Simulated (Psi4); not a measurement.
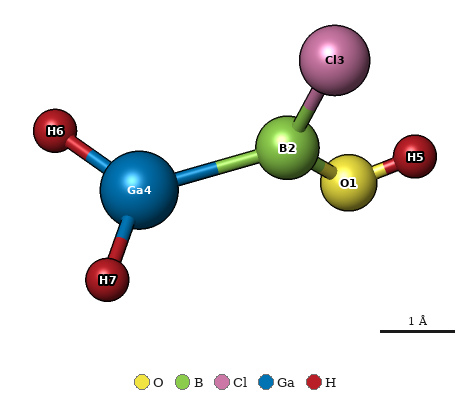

*The starting structure (ball-and-stick view, seen at a tilt; atoms are numbered from 1 in the order of the input). Sticks mark near contacts.*

## Molecular dynamics, with input and output: GaBH3ClO (part 1 of 2)

The run: molecular dynamics of GaBH3ClO, SMILES O[B](Cl)[GaH2]. Method and program: B3LYP/6-31G*, RKS (Psi4 1.11).

The geometry comes from this level: PBE0-D4/def2-TZVP.

### The program's output
```
gradient() will perform analytic gradient computation.

   => Loading Basis Set <=

    Name: 6-31G*
    Role: ORBITAL
    Keyword: BASIS

         ---------------------------------------------------------
                                   SCF
                              RKS Reference
                        1 Threads,   1525 MiB Core
         ---------------------------------------------------------

  ==> Geometry <==

    Molecular point group: c1
    Full point group: C1

    Geometry (in Angstrom), charge = 0, multiplicity = 1:

       Center              X                  Y                   Z               Mass
    ------------   -----------------  -----------------  -----------------  -----------------
         O           -1.113494762545    -1.351180827902     1.144007372550    15.994914619570
         B           -0.167317519939    -0.863395801698     0.347428129434    11.009305360000
         CL           0.654687161143    -1.815959252009    -0.785433136904    34.968852682000
         GA          -0.035688683326     1.338771456516     0.064605153511    68.925573500000
         H           -0.959005832398    -2.266361859959     1.367381440116     1.007825032230
         H           -1.032261460480     2.230346790285    -0.828833936331     1.007825032230
         H            1.215842417766     2.361648056171     0.344051910771     1.007825032230

  Running in c1 symmetry.

  Rotational constants: A =      0.20643  B =      0.05633  C =      0.04504 [cm^-1]
  Rotational constants: A =   6188.76107  B =   1688.82076  C =   1350.25326 [MHz]
  Nuclear repulsion =  273.915149088245187

  Charge       = 0
  Multiplicity = 1
  Electrons    = 64
  Nalpha       = 32
  Nbeta        = 32

  ==> Algorithm <==

  SCF Algorithm Type is DF.
  DIIS enabled.
  MOM disabled.
  Fractional occupation disabled.
  Guess Type is SAD.
  Energy threshold   = 1.00e-08
  Density threshold  = 1.00e-08
  Integral threshold = 1.00e-12

  ==> Primary Basis <==

  Basis Set: 6-31G*
    Blend: 6-31G*
    Number of shells: 38
    Number of basis functions: 90
    Number of Cartesian functions: 90
    Spherical Harmonics?: false
    Max angular momentum: 2

  ==> DFT Potential <==

   => LibXC <=

    Version 7.1.2

   => Composite Functional: B3LYP <=

    B3LYP Hyb-GGA Exchange-Correlation Functional

    Deriv               =              1
    GGA                 =           TRUE
    Meta                =          FALSE

    Exchange Hybrid     =           TRUE
    MP2 Hybrid          =          FALSE

   => Exchange Functionals <=

    0.0800   Slater exchange
    0.7200         Becke 88

   => Exact (HF) Exchange <=

    0.2000               HF

   => Correlation Functionals <=

    0.1900   Vosko, Wilk & Nusair (VWN5_RPA)
    0.8100   Lee, Yang & Parr

   => LibXC Density Thresholds  <==

    XC_HYB_GGA_XC_B3LYP:  1.00E-15

   => Molecular Quadrature <=

    Radial Scheme          =       TREUTLER
    Pruning Scheme         =           NONE
    Nuclear Scheme         =       TREUTLER

    Blocking Scheme        =         OCTREE
    BS radius alpha        =              1
    Pruning alpha          =              1
    Radial Points          =             75
    Spherical Points       =            302
    Total Points           =         152162
    Total Blocks           =           1193
    Max Points             =            256
    Max Functions          =             87
    Weights Tolerance      =       1.00E-15

   => Loading Basis Set <=

    Name: DEF2-UNIVERSAL-JKFIT
    Role: JKFIT
    Keyword: DF_BASIS_SCF

  ==> Integral Setup <==

  DFHelper Memory: AOs need 0.053 GiB; user supplied 0.838 GiB.
  SCF_SUBTYPE=INCORE selected. In-core MEM_DF algorithm will be used.
  Using in-core AOs.

  ==> MemDFJK: Density-Fitted J/K Matrices <==

    J tasked:                   Yes
    K tasked:                   Yes
    wK tasked:                   No
    Memory [MiB]:               857
    Algorithm:                 Core
    Schwarz Cutoff:           1E-12
    Mask sparsity (%):       3.2840
    Fitting Condition:        1E-10

   => Auxiliary Basis Set <=

  Basis Set: DEF2-UNIVERSAL-JKFIT
    Blend: DEF2-UNIVERSAL-JKFIT
    Number of shells: 166
    Number of basis functions: 768
    Number of Cartesian functions: 768
    Spherical Harmonics?: false
    Max angular momentum: 5

  Cached 100.0% of DFT collocation blocks in 0.280 [GiB].

  Minimum eigenvalue in the overlap matrix is 6.8037888032E-04.
  Reciprocal condition number of the overlap matrix is 1.0384398384E-04.
    Using symmetric orthogonalization.

  ==> Pre-Iterations <==

  SCF Guess: Superposition of Atomic Densities via on-the-fly atomic UHF (no occupation information).

   -------------------------
    Irrep   Nso     Nmo
   -------------------------
     A         90      90
   -------------------------
    Total      90      90
   -------------------------

  ==> Iterations <==

                           Total Energy        Delta E     RMS |[F,P]|

   @DF-RKS iter SAD: -2483.13464818850889   -2.48313e+03   0.00000e+00
   @DF-RKS iter   1: -2484.41127039303410   -1.27662e+00   3.60720e-02 DIIS/ADIIS
   @DF-RKS iter   2: -2429.90310114357953    5.45082e+01   8.33472e-02 DIIS/ADIIS
   @DF-RKS iter   3: -2485.75621062976097   -5.58531e+01   2.54357e-02 DIIS/ADIIS
   @DF-RKS iter   4: -2486.61435550634997   -8.58145e-01   6.56751e-03 DIIS/ADIIS
   @DF-RKS iter   5: -2486.73113183428359   -1.16776e-01   2.52927e-03 DIIS/ADIIS
   @DF-RKS iter   6: -2486.74963464196708   -1.85028e-02   5.04633e-04 DIIS/ADIIS
   @DF-RKS iter   7: -2486.75039751879694   -7.62877e-04   8.94085e-05 DIIS
   @DF-RKS iter   8: -2486.75043473701317   -3.72182e-05   1.75189e-05 DIIS
   @DF-RKS iter   9: -2486.75043589674306   -1.15973e-06   7.49091e-06 DIIS
   @DF-RKS iter  10: -2486.75043614465312   -2.47910e-07   1.99568e-06 DIIS
   @DF-RKS iter  11: -2486.75043615911090   -1.44578e-08   4.21772e-07 DIIS
   @DF-RKS iter  12: -2486.75043615962659   -5.15683e-10   6.49825e-08 DIIS
   @DF-RKS iter  13: -2486.75043615964751   -2.09184e-11   9.13559e-09 DIIS
  Energy and wave function converged.

  ==> Post-Iterations <==

   Electrons on quadrature grid:
      Ntotal   =   64.0000013293 ; deviation = 1.329e-06

    Orbital Energies [Eh]
    ---------------------

    Doubly Occupied:

       1A   -372.561163     2A   -101.559400     3A    -45.945570
       4A    -40.703198     5A    -40.699459     6A    -40.699006
       7A    -19.199183     8A     -9.479715     9A     -7.240318
      10A     -7.235760    11A     -7.234329    12A     -6.836759
      13A     -5.508636    14A     -3.797379    15A     -3.786706
      16A     -3.785199    17A     -1.070641    18A     -0.863762
      19A     -0.828382    20A     -0.824319    21A     -0.823284
      22A     -0.818757    23A     -0.815758    24A     -0.596385
      25A     -0.490479    26A     -0.450115    27A     -0.419158
      28A     -0.403272    29A     -0.355701    30A     -0.340878
      31A     -0.276834    32A     -0.261248

    Virtual:

      33A     -0.067760    34A     -0.029771    35A      0.031325
      36A      0.045737    37A      0.081235    38A      0.089773
      39A      0.103600    40A      0.137921    41A      0.148189
      42A      0.167563    43A      0.239656    44A      0.244888
      45A      0.349765    46A      0.399038    47A      0.408105
      48A      0.440672    49A      0.451566    50A      0.486748
      51A      0.510022    52A      0.553243    53A      0.564397
      54A      0.598730    55A      0.616155    56A      0.635260
      57A      0.727869    58A      0.770689    59A      0.788716
      60A      0.836044    61A      0.843316    62A      0.900347
      63A      0.952238    64A      0.968347    65A      1.001844
      66A      1.065850    67A      1.099722    68A      1.124369
      69A      1.215062    70A      1.320305    71A      1.407145
      72A      1.510863    73A      1.553686    74A      1.689803
      75A      1.807245    76A      1.888548    77A      2.181082
      78A      2.289759    79A      2.473124    80A      2.803640
      81A      2.835339    82A      2.879919    83A      2.913472
      84A      2.954644    85A      3.020125    86A      3.253768
      87A      3.435123    88A      3.841893    89A      4.300258
      90A     73.872272

    Final Occupation by Irrep:
              A
    DOCC [    32 ]
    NA   [    32 ]
    NB   [    32 ]

  @DF-RKS Final Energy: -2486.75043615964751

   => Energetics <=

    Nuclear Repulsion Energy =            273.9151490882451867
    One-Electron Energy =               -4002.8845631075519123
    Two-Electron Energy =                1336.5093296906325122
    DFT Exchange-Correlation Energy =     -94.2903518309729947
    Empirical Dispersion Energy =           0.0000000000000000
    VV10 Nonlocal Energy =                  0.0000000000000000
    Total Energy =                      -2486.7504361596475064

Computation Completed

Properties will be evaluated at   0.000000,   0.000000,   0.000000 [a0]

Properties computed using the SCF density matrix

 Multipole Moments:

 ------------------------------------------------------------------------------------
     Multipole            Electronic (a.u.)      Nuclear  (a.u.)        Total (a.u.)
 ------------------------------------------------------------------------------------

 L = 1.  Multiply by 2.5417464519 to convert [e a0] to [Debye]
 Dipole X            :          0.8416688           -0.9385098           -0.0968411
 Dipole Y            :          3.1277038           -4.1010549           -0.9733511
 Dipole Z            :         -0.2756938            0.7978338            0.5221400
 Magnitude           :                                                    1.1087924

 ------------------------------------------------------------------------------------

	total time  =          3 seconds =       0.05 minutes

         ------------------------------------------------------------
                                   SCF GRAD
         ------------------------------------------------------------

  ==> Geometry <==

    Molecular point group: c1
    Full point group: C1

    Geometry (in Angstrom), charge = 0, multiplicity = 1:

       Center              X                  Y                   Z               Mass
    ------------   -----------------  -----------------  -----------------  -----------------
         O           -1.113494762545    -1.351180827902     1.144007372550    15.994914619570
         B           -0.167317519939    -0.863395801698     0.347428129434    11.009305360000
         CL           0.654687161143    -1.815959252009    -0.785433136904    34.968852682000
         GA          -0.035688683326     1.338771456516     0.064605153511    68.925573500000
         H           -0.959005832398    -2.266361859959     1.367381440116     1.007825032230
         H           -1.032261460480     2.230346790285    -0.828833936331     1.007825032230
         H            1.215842417766     2.361648056171     0.344051910771     1.007825032230

  Nuclear repulsion =  273.915149088245187

  ==> Basis Set <==

  Basis Set: 6-31G*
    Blend: 6-31G*
    Number of shells: 38
    Number of basis functions: 90
    Number of Cartesian functions: 90
    Spherical Harmonics?: false
    Max angular momentum: 2

  ==> DFJKGrad: Density-Fitted SCF Gradients <==

    Gradient:                    1
    J tasked:                  Yes
    K tasked:                  Yes
    wK tasked:                  No
    Integrals threads:           1
    Memory [MiB]:             1144
    Schwarz Cutoff:          1E-12
    Fitting Condition:       1E-10

   => Auxiliary Basis Set <=

  Basis Set: DEF2-UNIVERSAL-JKFIT
    Blend: DEF2-UNIVERSAL-JKFIT
    Number of shells: 166
    Number of basis functions: 768
    Number of Cartesian functions: 768
    Spherical Harmonics?: false
    Max angular momentum: 5

  ==> DFT Potential <==

   => LibXC <=

    Version 7.1.2

   => Composite Functional: B3LYP <=

    B3LYP Hyb-GGA Exchange-Correlation Functional

    Deriv               =              1
    GGA                 =           TRUE
    Meta                =          FALSE

    Exchange Hybrid     =           TRUE
    MP2 Hybrid          =          FALSE

   => Exchange Functionals <=

    0.0800   Slater exchange
    0.7200         Becke 88

   => Exact (HF) Exchange <=

    0.2000               HF

   => Correlation Functionals <=

    0.1900   Vosko, Wilk & Nusair (VWN5_RPA)
    0.8100   Lee, Yang & Parr

   => LibXC Density Thresholds  <==

    XC_HYB_GGA_XC_B3LYP:  1.00E-15

   => Molecular Quadrature <=

    Radial Scheme          =       TREUTLER
    Pruning Scheme         =           NONE
    Nuclear Scheme         =       TREUTLER

    Blocking Scheme        =         OCTREE
    BS radius alpha        =              1
    Pruning alpha          =              1
    Radial Points          =             75
    Spherical Points       =            302
    Total Points           =         152162
    Total Blocks           =           1193
    Max Points             =            256
    Max Functions          =             87
    Weights Tolerance      =       1.00E-15

  -Total Gradient:
     Atom            X                  Y                   Z
    ------   -----------------  -----------------  -----------------
       1        0.003479624296    -0.008546750393    -0.020691831048
       2        0.020272660188    -0.062709194520    -0.002403356678
       3       -0.028059367640     0.029529317095     0.025668504608
       4       -0.009948161223     0.000363299417     0.005322015176
       5        0.005223909799     0.022343874399    -0.000341461062
       6        0.003438040734     0.007310272248    -0.003346136705
       7        0.005640429737     0.011717147813    -0.004253319320

	total time  =          1 seconds =       0.02 minutes
```

### Standard output
```
step   0  Epot  -67668.413396  Ekin  0.882513  Etot  -67667.530882 eV  T   975.3 K
step   1  Epot  -67668.408968  Ekin  0.878090  Etot  -67667.530878 eV  T   970.5 K
step   2  Epot  -67668.401606  Ekin  0.870736  Etot  -67667.530870 eV  T   962.3 K
step   3  Epot  -67668.391592  Ekin  0.860733  Etot  -67667.530858 eV  T   951.3 K
step   4  Epot  -67668.379228  Ekin  0.848382  Etot  -67667.530847 eV  T   937.6 K
step   5  Epot  -67668.364804  Ekin  0.833967  Etot  -67667.530837 eV  T   921.7 K
step   6  Epot  -67668.348564  Ekin  0.817735  Etot  -67667.530829 eV  T   903.8 K
step   7  Epot  -67668.330699  Ekin  0.799873  Etot  -67667.530825 eV  T   884.0 K
step   8  Epot  -67668.311338  Ekin  0.780514  Etot  -67667.530824 eV  T   862.6 K
step   9  Epot  -67668.290567  Ekin  0.759743  Etot  -67667.530824 eV  T   839.7 K
step  10  Epot  -67668.268452  Ekin  0.737627  Etot  -67667.530824 eV  T   815.2 K
step  11  Epot  -67668.245065  Ekin  0.714242  Etot  -67667.530823 eV  T   789.4 K
step  12  Epot  -67668.220521  Ekin  0.689702  Etot  -67667.530819 eV  T   762.3 K
step  13  Epot  -67668.194992  Ekin  0.664180  Etot  -67667.530812 eV  T   734.0 K
step  14  Epot  -67668.168726  Ekin  0.637926  Etot  -67667.530800 eV  T   705.0 K
step  15  Epot  -67668.142048  Ekin  0.611262  Etot  -67667.530786 eV  T   675.6 K
step  16  Epot  -67668.115346  Ekin  0.584578  Etot  -67667.530768 eV  T   646.1 K
step  17  Epot  -67668.089056  Ekin  0.558307  Etot  -67667.530749 eV  T   617.0 K
step  18  Epot  -67668.063638  Ekin  0.532908  Etot  -67667.530730 eV  T   589.0 K
step  19  Epot  -67668.039541  Ekin  0.508829  Etot  -67667.530712 eV  T   562.4 K
```

The Psi4 run behind this (7 atoms in its input) took 3.3 min on one thread of Intel Xeon 6975P-C (Granite Rapids). The host was shared, so the time is rough.
